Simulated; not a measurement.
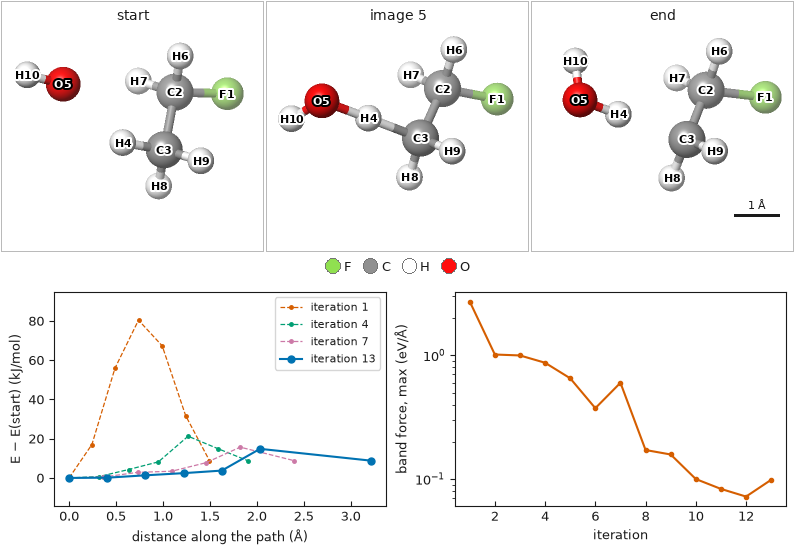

A nudged-elastic-band calculation for C₂H₆FO (charge −1). Images are numbered from 0 (start) to 6 (end). The plot follows the band through its iterations. The picture is a ball-and-stick view, seen at a tilt.

Method: RKS PBE0-D4/def2-SVPD. Run with 5 movable images; climbing image.

### How did the profile develop, and is the result final?

The result isn't final. The run hit its time limit after 13 iterations, unconverged. The largest component of the band force went from 2.7 to 0.099 eV/Å. The barrier read from it is provisional, though the highest image hardly moved in the last two iterations. The largest force component is 0.23 eV/Å at the start and 0.24 eV/Å at the end; unless such forces sit on atoms held in place, that end is no minimum, and the barrier measured from it can be far off. The settings are unsound (stiff springs), so the numbers of this run aren't to be trusted. The first iteration put the highest image at 80.4 kJ/mol. The energy climbs by 14.8 kJ/mol to image 5 and then falls by 6.0 kJ/mol, so the end point sits at +8.8 kJ/mol.

Timing: the run behind this (10 atoms in its input) was stopped at its time limit after 2.5 min of wall time on 4 threads of Arm Neoverse N1. The command was `dft run in.yaml --threads 4 --pin off --events-out ev --progress --plain --max-ram 9574MiB`. The host was shared with other jobs. The program was a development build.
